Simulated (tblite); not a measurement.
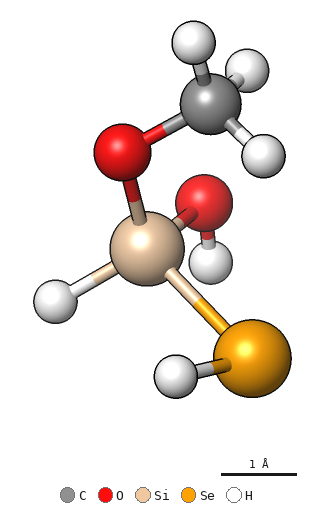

CH6O2SeSi, before the relaxation. Style: ball-and-stick. Shown from a free direction.

The calculation used tblite, GFN2-xTB geometry optimisation, dihedral held, gas phase.

```xyz
11

C     0.7753   -0.2101   -1.9048
O     0.7383   -0.4699   -0.5339
Si   -0.7671    0.0497    0.1197
O    -0.9664    1.7447   -0.1678
Se   -2.4614   -1.0774   -0.9194
H    -0.0384   -0.7649   -2.4447
H     0.6971    0.8882   -2.1121
H     1.7445   -0.5500   -2.3069
H    -0.8390   -0.2249    1.5619
H    -1.8180    1.9693    0.2997
H    -1.8944   -2.4138   -0.4275
```

Question: What does the optimiser find from here?

Answer: The energy falls by 68.5 kJ/mol in 48 geometry steps. H9 moves most after the best rigid fit: 0.39 Å. By element the largest moves are H 0.39 Å, Se 0.34 Å, O 0.26 Å, C 0.11 Å, Si 0.07 Å. Some distances before and after: O2–Si3 1.721 → 1.604 Å, Si3–O4 1.731 → 1.617 Å, Se5–H11 1.533 → 1.429 Å, O4–H10 0.997 → 0.954 Å. Bond angles that change, for instance: C1–O2–Si3 109.9° → 130.2°, Si3–O4–H10 103.9° → 122.1°, O2–Si3–H9 111.0° → 100.8°. Among other motions, groups turn about Si3–O4 by about 25°. The run took 0.35 s on 1 thread of Arm Neoverse V1 (shared host).

History of the run:

```csv
step,"E − E(0), kJ/mol"
0,0.00
1,-29.89
2,-46.02
3,-48.95
4,-50.78
5,-53.00
6,-55.50
7,-57.87
8,-59.77
9,-61.14
10,-62.12
12,-63.47
14,-64.52
16,-65.33
18,-65.92
20,-66.63
22,-67.17
24,-67.74
26,-68.10
28,-68.22
30,-68.35
32,-68.40
34,-68.44
36,-68.47
38,-68.48
40,-68.48
42,-68.49
44,-68.49
46,-68.49
48,-68.50
```

Final geometry:

```xyz
11

C     0.8640   -0.2031   -1.9679
O     0.5406   -0.3189   -0.6103
Si   -0.8015    0.0799    0.1728
O    -1.1453    1.6490   -0.0111
Se   -2.6375   -1.0564   -0.6271
H     0.1361   -0.7376   -2.5836
H     0.8815    0.8456   -2.2683
H     1.8514   -0.6413   -2.1121
H    -0.4630   -0.3276    1.5169
H    -2.0036    2.0082    0.1998
H    -2.0522   -2.3570   -0.5448
```

The end point in the same view:

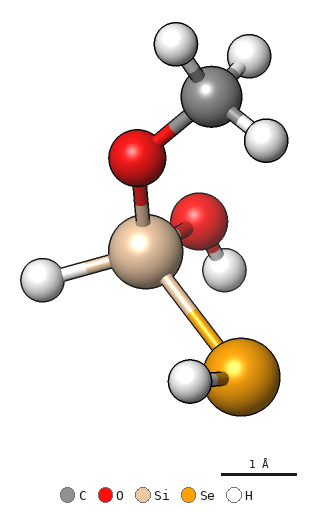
